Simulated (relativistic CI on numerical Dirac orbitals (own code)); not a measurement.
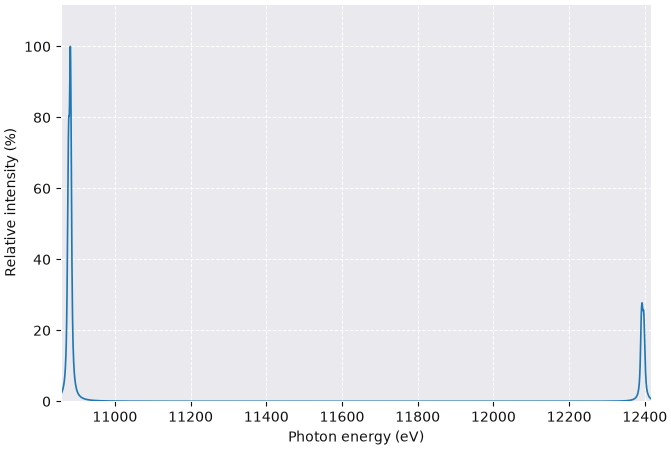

Computed core-level spectrum (absorption) of an ion of charge +6 in a field of D4h symmetry with 10Dq = 48,800, Ds = 1,380, Dt = 0 cm⁻¹. Multiplet model: relativistic Dirac–Coulomb–Breit theory, one configuration a step, Slater integrals scaled by 1, 300 K, Voigt broadening (Lorentzian 5 eV, Gaussian 1 eV full widths), computed with a radial Dirac CI code.

> Identify the element and the shell or line.

L₂,₃ X-ray absorption of Os⁶⁺ (osmium, Z = 76), initial configuration [Xe] 4f¹⁴ 5d². The main maxima lie at 10882.2 eV (100) and 12392.6 eV (28), heights in % of the largest; the centroid is at 11241.1 eV. The lower edge holds 0.76 of the intensity (branching ratio, edges parted at 11642 eV), and the core spin-orbit splitting of the orbitals is 1550 eV. The ground state has S = 0.97.

Limits of the model: free-ion energies, so absolute edge positions are off by a few eV from solids.
